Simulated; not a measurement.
# CH₈B₂O₂Si: geometry relaxation

The run: geometry relaxation of CH₈B₂O₂Si, SMILES BOC([SiH3])OB. Method and program: RKS BHLYP-D4/STO-3G.

It belongs to a series of runs on one base structure; here: end point A relaxed.

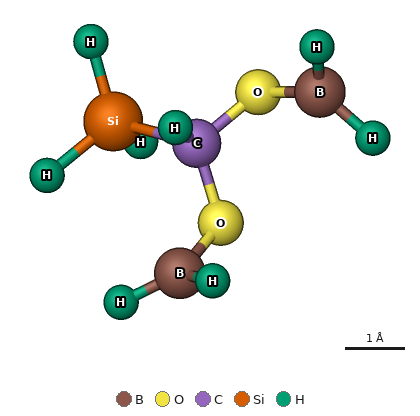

Fig. 1: The structure as given in the input (ball-and-stick view, seen at a tilt). Bond lengths as drawn: B–H 1.13 to 1.22 Å, B–O 1.46 to 1.49 Å, C–H 1.06 Å, C–O 1.41 to 1.42 Å, C–Si 1.96 Å and H–Si 1.41 to 1.50 Å.

Input file:
```yaml
crystal:
  periodic: [false, false, false]
  atoms:
    - { symbol: B, position_ang: [-1.4864, -1.293, 0.8212] }
    - { symbol: O, position_ang: [-0.4102, -0.3398, 1.0793] }
    - { symbol: C, position_ang: [0.1433, 0.1144, -0.1469] }
    - { symbol: Si, position_ang: [1.7264, -0.964, -0.538] }
    - { symbol: O, position_ang: [0.6665, 1.4183, 0.0195] }
    - { symbol: B, position_ang: [-0.4678, 2.3852, 0.0669] }
    - { symbol: H, position_ang: [-1.3204, -2.4087, 0.7226] }
    - { symbol: H, position_ang: [-2.5898, -0.799, 0.6877] }
    - { symbol: H, position_ang: [-0.4909, 0.0742, -0.9918] }
    - { symbol: H, position_ang: [2.3024, -0.4848, -1.7371] }
    - { symbol: H, position_ang: [1.1906, -2.3589, -0.7164] }
    - { symbol: H, position_ang: [2.63, -0.9217, 0.5966] }
    - { symbol: H, position_ang: [-1.0278, 2.6732, 1.0809] }
    - { symbol: H, position_ang: [-0.8789, 2.8753, -0.9158] }
basis:
  gaussian: { orbitals: STO-3G }
hamiltonian:
  xc: bhlyp
  dispersion: d4
relax:
  f_tol: 0.015
  max_steps: 40
```

Hardware: 1 thread of Arm Neoverse V1, 24 GiB of memory available, shared host.

Command:
```bash
dft run input.yaml --threads 1 --pin off --max-ram 2048MiB --backend cpu --events-out ev --progress --plain --runs-dir out
```

Log:
```
Error: YAML parse error: error: line 21 column 7: hamiltonian.xc: unknown variant `bhlyp`, expected one of `lda`, `lda-pw`, `pw92`, `pbe`, `pbesol`, `rpbe`, `revpbe`, `blyp`, `pbe0`, `revpbe0`, `b3lyp`, `b3lyp5`, `hse06`, `wpbeh`, `hiss`, `lc_wpbe`, `cam_b3lyp`, `hf`, `r2scan`, `r2scanh`, `r2scan0`, `r2scan50`
  --> <input>:21:7
   |
19 |   gaussian: { orbitals: STO-3G }
20 | hamiltonian:
21 |   xc: bhlyp
   |       ^ hamiltonian.xc: unknown variant `bhlyp`, expected one of `lda`, `lda-pw`, `pw92`, `pbe`, `pbesol`, `rpbe`, `revpbe`, `blyp`, `pbe0`, `revpbe0`, `b3lyp`, `b3lyp5`, `hse06`, `wpbeh`, `hiss`, `lc_wpbe`, `cam_b3lyp`, `hf`, `r2scan`, `r2scanh`, `r2scan0`, `r2scan50`
22 |   dispersion: d4
23 | relax:
   |
```

Outcome:

- outcome: refused by the program

Diagnosis:

The program refused the input: “YAML parse error: error: line 21 column 7: hamiltonian.xc: unknown variant `bhlyp`, expected one of `lda`, `lda-pw`, `pw92`, `pbe`, `pbesol`, `rpbe`, `revpbe`, `blyp`, `pbe0`, `revpbe0`, `b3lyp`, `b3lyp5`, `hse06`, `wpbeh`, `hiss`, `lc_wpbe`, `cam_b3lyp`, `hf`, `r2scan`, `r2scanh`, `r2scan0`, `r2scan50` --> …”

Run time: the BHLYP-D4/STO-3G relaxation behind this (14 atoms in its input) lasted 0.01 s of wall time on one thread of Arm Neoverse V1. The machine was shared with other jobs. The program was a development build.
